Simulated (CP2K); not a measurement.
# MP2/aug-cc-pVDZ run of GeH3F (fluorogermane)

Aim: the vertical ionisation energy of GeH3F (fluorogermane) at MP2/aug-cc-pVDZ, from 2 runs. 

Program for the calculation: CP2K 2026.2.

## Step 1: Starting point

GeH3F: 5 atoms, total charge 0, spin state singlet. SMILES: `[F][GeH3]`. The coordinates come from a PBE0-D4/def2-TZVP relaxation.

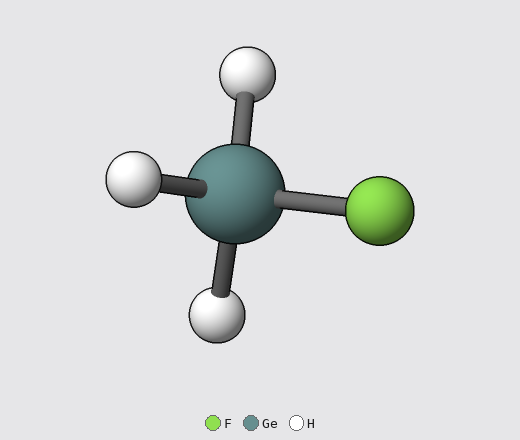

Viewed from a chosen angle; fluorine green, germanium teal, hydrogen white.

## Step 2: A single-point energy at MP2/aug-cc-pVDZ

run.inp reads:

```
&force_eval
  method QUICKSTEP
  &dft
    basis_set_file_name ./aug_cc_pvdz.basis
    potential_file_name POTENTIAL
    &qs
      method GAPW
      eps_default 1.0E-10
    &end qs
    &mgrid
      cutoff 280
      rel_cutoff 50
      ngrids 4
    &end mgrid
    &poisson
      periodic NONE
      poisson_solver MULTIPOLE
    &end poisson
    &scf
      scf_guess ATOMIC
      eps_scf 1.0E-07
      max_scf 80
      added_mos 3
      &diagonalization
        algorithm STANDARD
      &end diagonalization
      &mixing
        method DIRECT_P_MIXING
        alpha 0.4
      &end mixing
    &end scf
    &xc
      &xc_functional NONE
      &end xc_functional
      &hf
        fraction 1
        &screening
          eps_schwarz 1.0E-10
        &end screening
        &memory
          max_memory 1050
        &end memory
      &end hf
      &wf_correlation
        &mp2
          method DIRECT_CANONICAL
        &end mp2
        memory 900
      &end wf_correlation
    &end xc
    &print
      &moments
        periodic F
        reference COM
        max_moment 1
      &end moments
      &mo ON
        energies T
        occupation_numbers T
        ndigits 6
        &each
          qs_scf 0
        &end each
        add_last NUMERIC
      &end mo
      &lowdin ON
      &end lowdin
      &hirshfeld OFF
      &end hirshfeld
      &mo_molden ON
        ndigits 8
      &end mo_molden
    &end print
  &end dft
  &subsys
    &cell
      abc 11 11 10.7
      periodic NONE
    &end cell
    &coord
      UNIT bohr
      F     -1.9775984     0.8962971     2.1962397
      Ge     0.1288793    -0.0786126    -0.1375721
      H      2.5152255    -0.9675398     1.2445736
      H     -1.1863701    -2.2260974    -1.5707404
      H      0.6143500     2.2366798    -1.8105466
    &end coord
    &topology
      &center_coordinates
      &end center_coordinates
    &end topology
    &kind F
      basis_set aug-cc-pVDZ
      potential ALL
      lebedev_grid 194
      radial_grid 100
    &end kind
    &kind Ge
      basis_set aug-cc-pVDZ
      potential ALL
      lebedev_grid 194
      radial_grid 100
    &end kind
    &kind H
      basis_set aug-cc-pVDZ
      potential ALL
      lebedev_grid 194
      radial_grid 100
    &end kind
  &end subsys
&end force_eval
&global
  project_name run
  run_type ENERGY
  print_level MEDIUM
&end global
```

Run with:

```bash
OMP_NUM_THREADS=1 cp2k.psmp -i run.inp -o run.out
```

Log, cut to the lines that bear on the results:

```text
CP2K| version string:                                       CP2K version 2026.2
[...]
 GLOBAL| Method name                                                        CP2K
[...]
 GLOBAL| Run type                                                         ENERGY
[...]
 DFT| Spin restricted Kohn-Sham (RKS) calculation                            RKS
 DFT| Multiplicity                                                             1
[...]
 DFT| Charge                                                                   0
[...]
 QS| Method:                                                                GAPW
[...]
 QS| Density cutoff [a.u.]:                                                140.0
[...]
 QS| Relative density cutoff [a.u.]:                                        25.0
[...]
                             - Atoms:                                          5
[...]
                             - Spherical basis functions:                     86
[...]
 Number of electrons:                                                         44
[...]
     1 P_Mix/Diag. 0.40E+00   19.4     1.31760808     -2176.5299120198 -2.18E+03
[...]
    17 DIIS/Diag.  0.17E-07    0.5     0.00000004     -2176.5621506909 -5.91E-12
  *** SCF run converged in    17 steps ***
[...]
  Overlap energy of the core charge distribution:               0.00001751277889
  Self energy of the core charge distribution:               -643.73012040668641
  Core Hamiltonian energy:                                  -1707.61842864592427
  Hartree energy:                                             137.19315906908338
  Exchange-correlation energy:                                  0.00000000000000
  Hartree-Fock Exchange energy:                               -88.64910654105313
[...]
                     Mulliken Population Analysis
 #  Atom  Element  Kind  Atomic population                           Net charge
       1     F        1          9.765082                             -0.765082
       2     Ge       2         30.796803                              1.203197
       3     H        3          1.145798                             -0.145798
       4     H        3          1.146187                             -0.146187
       5     H        3          1.146131                             -0.146131
 # Total charge                             44.000000                 -0.000000
[...]
  Dipole moment [Debye]
    X=  0.1556360E+01 Y= -0.7186888E+00 Z= -0.1725511E+01  Total=      2.4323149
[...]
 ENERGY| Total FORCE_EVAL ( QS ) energy [hartree]          -2176.919347136216402
[...]
```

Wall time 43 s (1 thread of Arm Neoverse V1, shared host); peak memory 0.68 GiB.

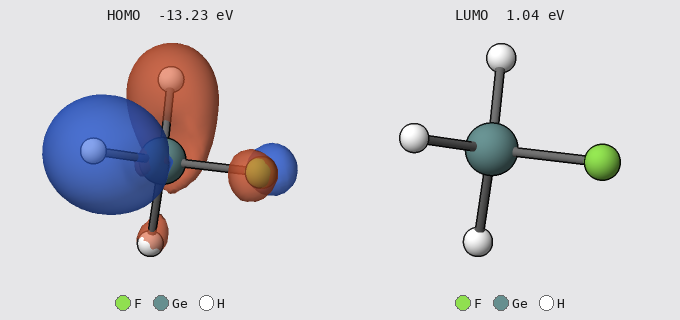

Frontier orbitals of this run, surfaces at ±0.2 Å^-3/2.

## Step 3: The doublet cation at the same level

job.inp reads:

```
&force_eval
  method QS
  &dft
    basis_set_file_name ./aug_cc_pvdz.basis
    potential_file_name POTENTIAL
    charge 1
    multiplicity 2
    lsd T
    &qs
      method GAPW
      eps_default 1.0E-10
    &end qs
    &mgrid
      cutoff 280
      rel_cutoff 50
      ngrids 4
    &end mgrid
    &poisson
      periodic NONE
      poisson_solver MULTIPOLE
    &end poisson
    &scf
      scf_guess ATOMIC
      eps_scf 1.0E-07
      max_scf 150
      added_mos 3
      &diagonalization
        algorithm STANDARD
      &end diagonalization
      &mixing
        method DIRECT_P_MIXING
        alpha 0.4
      &end mixing
    &end scf
    &xc
      &xc_functional NONE
      &end xc_functional
      &hf
        fraction 1
        &screening
          eps_schwarz 1.0E-10
          screen_on_initial_p F
        &end screening
        &interaction_potential
          potential_type COULOMB
        &end interaction_potential
        &memory
          max_memory 1050
        &end memory
      &end hf
      &wf_correlation
        &mp2
          method DIRECT_CANONICAL
        &end mp2
        memory 900
      &end wf_correlation
    &end xc
    &print
      &moments
        periodic F
        reference COM
        max_moment 1
      &end moments
      &mo ON
        energies T
        occupation_numbers T
        ndigits 6
        &each
          qs_scf 0
        &end each
        add_last NUMERIC
      &end mo
      &lowdin ON
      &end lowdin
      &hirshfeld OFF
      &end hirshfeld
    &end print
  &end dft
  &subsys
    &cell
      abc [angstrom] 11 11 10.7
      periodic NONE
    &end cell
    &coord
      F      4.311250     5.971500     6.410150
      Ge     5.425950     5.455600     5.175150
      H      6.688750     4.985200     5.906550
      H      4.729950     4.319200     4.416750
      H      5.682850     6.680800     4.289850
    &end coord
    &kind F
      basis_set aug-cc-pVDZ
      potential ALL
      lebedev_grid 194
      radial_grid 100
    &end kind
    &kind Ge
      basis_set aug-cc-pVDZ
      potential ALL
      lebedev_grid 194
      radial_grid 100
    &end kind
    &kind H
      basis_set aug-cc-pVDZ
      potential ALL
      lebedev_grid 194
      radial_grid 100
    &end kind
  &end subsys
&end force_eval

&global
  project_name job
  run_type ENERGY
  print_level MEDIUM
&end global
```

Run with:

```bash
OMP_NUM_THREADS=1 cp2k.psmp -i job.inp > job.out 2>&1
```

Log, cut to the lines that bear on the results:

```text
CP2K| version string:                                       CP2K version 2026.2
[...]
 GLOBAL| Method name                                                        CP2K
[...]
 GLOBAL| Run type                                                         ENERGY
[...]
 DFT| Spin unrestricted (spin-polarized) Kohn-Sham calculation               UKS
 DFT| Multiplicity                                                             2
[...]
 DFT| Charge                                                                   1
[...]
 QS| Method:                                                                GAPW
[...]
 QS| Density cutoff [a.u.]:                                                140.0
[...]
 QS| Relative density cutoff [a.u.]:                                        25.0
[...]
                             - Atoms:                                          5
[...]
                             - Spherical basis functions:                     86
[...]
 Number of electrons:                                                         22
[...]
     1 P_Mix/Diag. 0.40E+00   19.2     0.53969440     -2146.0276989794 -2.15E+03
[...]
   103 DIIS/Diag.  0.35E-07    0.8     0.00000002     -2176.1133519119 -2.27E-12
  *** SCF run converged in   103 steps ***
[...]
  Overlap energy of the core charge distribution:               0.00001751277907
  Self energy of the core charge distribution:               -643.73012040668641
  Core Hamiltonian energy:                                  -1707.93622266897432
  Hartree energy:                                             137.70795743654449
  Exchange-correlation energy:                                  0.00000000000000
  Hartree-Fock Exchange energy:                               -88.32757726758710
[...]
  Ideal and single determinant S**2 :                    0.750000       0.814404
[...]
  Dipole moment [Debye]
    X=  0.2994346E+01 Y= -0.2624384E+01 Z= -0.2834186E+01  Total=      4.8873422
[...]
 ENERGY| Total FORCE_EVAL ( QS ) energy [hartree]          -2176.454371527671356
[...]
```

Run time: 2.4 min. Hardware: 1 thread of Arm Neoverse V1, shared host; peak memory 0.72 GiB.

## Step 4: Outcome

Level: MP2/aug-cc-pVDZ.

| quantity | value |
| --- | --- |
| singlet GeH3F: total energy | -2176.91935 Eh |
| singlet GeH3F: dipole moment (of the density that the program reports) | 2.43 D |
| singlet GeH3F: HOMO energy (Hartree–Fock orbitals) | -13.23 eV |
| singlet GeH3F: LUMO energy (Hartree–Fock orbitals) | 1.04 eV |
| singlet GeH3F: HOMO–LUMO gap (Hartree–Fock orbitals) | 14.27 eV |
| singlet GeH3F: correlation energy | -357.2 mEh |
| doublet cation: total energy | -2176.45437 Eh |
| doublet cation: HOMO energy (Hartree–Fock orbitals) (highest over α and β) | -19.58 eV |
| doublet cation: LUMO energy (Hartree–Fock orbitals) (lowest over α and β) | -11.23 eV |
| doublet cation: correlation energy | -341.0 mEh |
| doublet cation: ⟨S²⟩ of the reference determinant | 0.814 |
| vertical ionisation energy (to the doublet cation) | 12.653 eV |

**Reading.** The vertical ionisation energy comes to 12.65 eV (292 kcal/mol). Mulliken charges (doublet cation) run from -0.66 on F1 to +1.42 on Ge2; in a basis this large or diffuse they mean little.
